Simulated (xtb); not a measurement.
**CH₆PSi (charge −1): frequency calculation (part 1 of 2)**

CH₆PSi, charge −1, SMILES [SiH3]C[PH-], computed with GFN2-xTB (xtb 6.7.1 later snapshot).

The geometry was optimised with GFN2-xTB.

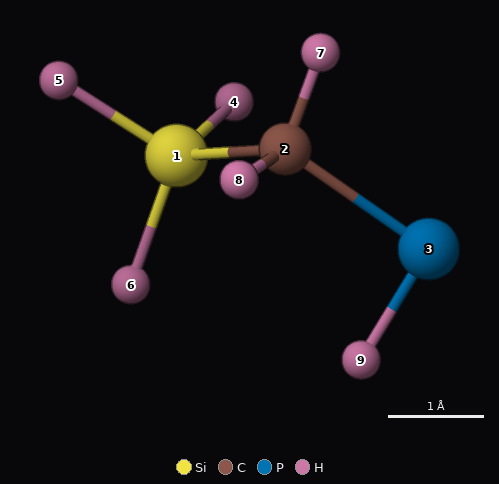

The input geometry (ball-and-stick view, seen at a tilt; atoms are numbered from 1 in the order of the input). Bond lengths as drawn: C–H 1.09 Å, C–P 1.87 Å, C–Si 1.88 Å, H–P 1.37 Å and H–Si 1.46 to 1.49 Å.

**Summary**

| quantity | value |
| --- | --- |
| outcome | converged |
| electrons treated | 20 |
| total energy | −9.603973 hartree |
| dispersion energy | −0.006283 hartree |
| basis functions | 30 |
| HOMO | −3.11 eV |
| LUMO | −0.73 eV |
| zero-point energy | 0.057435 hartree |
| wavenumbers, lowest and highest | 125 and 2932 cm⁻¹ |
| hardware | 1 thread of Arm Neoverse V1, 24 GiB of memory available, shared host |
| peak memory | 0.073 GiB |

**The input (mol.coord)**
```
$coord
     -1.614770973493      0.457294824898     -1.164203573598  si
      1.694271751556     -0.268832438489     -0.094070566484  c
      1.566809724450     -2.134729116684      2.904565745334  p
     -3.062943691838     -1.819617285402     -1.781482612207  h
     -1.599067349397      2.016904692813     -3.510090687447  h
     -3.036052889085      1.980244005995      0.671929918133  h
      2.668236596188     -1.466332986403     -1.466257397358  h
      2.842979570932      1.427310141930      0.174894152834  h
      0.540556157949     -0.192241838658      4.264733918055  h
$end
```

**File .CHRG**
```
-1
```

**File .UHF**
```
0
```

**File input.inp**
```
$symmetry
   desy=0.3
$end
```

Launch command:
```bash
xtb mol.coord -I input.inp --gfn2 --hess > xtb.out 2> xtb.err
```

**Output**
```
* xtb version 6.7.1
   ID    Z sym.   atoms
    1   14 si     1
    2    6 c      2
    3   15 p      3
    4    1 h      4-9

           -------------------------------------------------
          |                Calculation Setup                |
           -------------------------------------------------

          program call               : xtb mol.coord -I input.inp --gfn2 --hess
          coordinate file            : mol.coord
          omp threads                :                     1

           -------------------------------------------------
          |                 G F N 2 - x T B                 |
           -------------------------------------------------

      * Hamiltonian:
        H0-scaling (s, p, d)           1.850000    2.230000    2.230000
        zeta-weighting                 0.500000
      * Dispersion:
        s8                             2.700000
        a1                             0.520000
        a2                             5.000000
        s9                             5.000000
      * Repulsion:
        kExp                           1.500000    1.000000
        rExp                           1.000000
      * Coulomb:
        alpha                          2.000000
        third order                    shell-resolved
        anisotropic                    true
        a3                             3.000000
        a5                             4.000000
        cn-shift                       1.200000
        cn-exp                         4.000000
        max-rad                        5.000000

          ...................................................
          :                      SETUP                      :
          :.................................................:
          :  # basis functions                  30          :
          :  # atomic orbitals                  28          :
          :  # shells                           14          :
          :  # electrons                        20          :
          :  max. iterations                   250          :
          :  Hamiltonian                  GFN2-xTB          :
          :  restarted?                      false          :
          :  GBSA solvation                  false          :
          :  PC potential                    false          :
          :  electronic temp.          300.0000000     K    :
          :  accuracy                    1.0000000          :
          :  -> integral cutoff          0.2500000E+02      :
          :  -> integral neglect         0.1000000E-07      :
          :  -> SCF convergence          0.1000000E-05 Eh   :
          :  -> wf. convergence          0.1000000E-03 e    :
          :  Broyden damping             0.4000000          :
          :  net charge                         -1          :
          :  unpaired electrons                  0          :
          ...................................................

 iter      E             dE          RMSdq      gap      omega  full diag
   1     -9.4687155 -0.946872E+01  0.709E+00    3.74       0.0  T
   2     -9.6915103 -0.222795E+00  0.480E+00    2.77       1.0  T
   3     -9.6948927 -0.338235E-02  0.313E+00    2.70       1.0  T
   4     -9.6954048 -0.512091E-03  0.952E-01    2.37       1.0  T
   5     -9.6956426 -0.237840E-03  0.322E-01    2.34       1.0  T
   6     -9.6956216  0.210219E-04  0.289E-01    2.41       1.0  T
   7     -9.6956877 -0.661215E-04  0.773E-02    2.38       1.0  T
   8     -9.6956868  0.916950E-06  0.523E-02    2.39       1.0  T
   9     -9.6956899 -0.313352E-05  0.574E-03    2.38       5.8  T
  10     -9.6956899 -0.107058E-07  0.204E-03    2.38      16.4  T
  11     -9.6956899 -0.854426E-09  0.396E-04    2.38      84.2  T
  12     -9.6956899 -0.272372E-09  0.130E-04    2.38     257.0  T

   *** convergence criteria satisfied after 12 iterations ***

         #    Occupation            Energy/Eh            Energy/eV
      -------------------------------------------------------------
         1        2.0000           -0.5614331             -15.2774
       ...           ...                  ...                  ...
         4        2.0000           -0.3109264              -8.4607
         5        2.0000           -0.2888209              -7.8592
         6        2.0000           -0.2839204              -7.7259
         7        2.0000           -0.2568008              -6.9879
         8        2.0000           -0.2383412              -6.4856
         9        2.0000           -0.1999962              -5.4422
        10        2.0000           -0.1143723              -3.1122 (HOMO)
        11                         -0.0268980              -0.7319 (LUMO)
        12                         -0.0252702              -0.6876
        13                         -0.0138019              -0.3756
        14                          0.0232556               0.6328
        15                          0.0726206               1.9761
       ...                                ...                  ...
        28                          1.0993790              29.9156
      -------------------------------------------------------------
                  HL-Gap            0.0874743 Eh            2.3803 eV
             Fermi-level           -0.0706351 Eh           -1.9221 eV

 SCC (total)                   0 d,  0 h,  0 min,  0.004 sec
 SCC setup                      ...        0 min,  0.000 sec (  2.557%)
 Dispersion                     ...        0 min,  0.000 sec (  0.809%)
 classical contributions        ...        0 min,  0.000 sec (  0.202%)
 integral evaluation            ...        0 min,  0.001 sec ( 13.025%)
 iterations                     ...        0 min,  0.003 sec ( 58.666%)
 molecular gradient             ...        0 min,  0.001 sec ( 22.889%)
 printout                       ...        0 min,  0.000 sec (  1.534%)

         :::::::::::::::::::::::::::::::::::::::::::::::::::::
         ::                     SUMMARY                     ::
         :::::::::::::::::::::::::::::::::::::::::::::::::::::
         :: total energy              -9.603972714349 Eh    ::
         :: gradient norm              0.000026939791 Eh/a0 ::
         :: HOMO-LUMO gap              2.380297108018 eV    ::
         ::.................................................::
         :: SCC energy                -9.695687355065 Eh    ::
         :: -> isotropic ES            0.130562997626 Eh    ::
         :: -> anisotropic ES          0.000553589302 Eh    ::
         :: -> anisotropic XC          0.005248608312 Eh    ::
         :: -> dispersion             -0.006282505434 Eh    ::
         :: repulsion energy           0.091714640716 Eh    ::
         :: add. restraining           0.000000000000 Eh    ::
         :: total charge              -1.000000000000 e     ::
         :::::::::::::::::::::::::::::::::::::::::::::::::::::

           -------------------------------------------------
          |                Numerical Hessian                |
           -------------------------------------------------
step length          :   0.00500
SCC accuracy         :   0.30000
Hessian scale factor :   1.00000
frozen atoms in %    :   0.00000    0
RMS gradient         :   0.00003
estimated CPU  time      0.00 min

writing file <hessian>, containing the non-mass-weighted Hessian matrix in atomic units (Eₕ/Bohr²).

 projected vibrational frequencies (cm⁻¹)
eigval :       -0.00    -0.00    -0.00     0.00     0.00     0.00
eigval :      125.04   147.17   260.88   499.95   522.45   659.47
eigval :      704.14   758.85   787.15   815.82   833.31   900.02
eigval :     1071.32  1140.72  1451.45  1986.51  2176.21  2218.38
eigval :     2329.25  2890.45  2932.45
           -------------------------------------------------
          |                Property Printout                |
           -------------------------------------------------

    * Orbital Energies and Occupations

         #    Occupation            Energy/Eh            Energy/eV
      -------------------------------------------------------------
         1        2.0000           -0.5614329             -15.2774
         2        2.0000           -0.4156816             -11.3113
         3        2.0000           -0.3797904             -10.3346
         4        2.0000           -0.3109265              -8.4607
         5        2.0000           -0.2888212              -7.8592
         6        2.0000           -0.2839202              -7.7259
         7        2.0000           -0.2568009              -6.9879
         8        2.0000           -0.2383413              -6.4856
         9        2.0000           -0.1999963              -5.4422
        10        2.0000           -0.1143722              -3.1122 (HOMO)
        11                         -0.0268981              -0.7319 (LUMO)
        12                         -0.0252702              -0.6876
        13                         -0.0138019              -0.3756
        14                          0.0232555               0.6328
        15                          0.0726205               1.9761
        16                          0.0850781               2.3151
        17                          0.1090449               2.9673
        18                          0.1812240               4.9314
        19                          0.2421496               6.5892
        20                          0.2578176               7.0156
        21                          0.3467202               9.4347
       ...                                ...                  ...
        28                          1.0993788              29.9156
      -------------------------------------------------------------
                  HL-Gap            0.0874741 Eh            2.3803 eV
             Fermi-level           -0.0706351 Eh           -1.9221 eV
```

Time and hardware: the xtb run behind this (9 atoms in its input) took 0.2 s on one thread of Arm Neoverse V1. The machine was shared with other jobs.
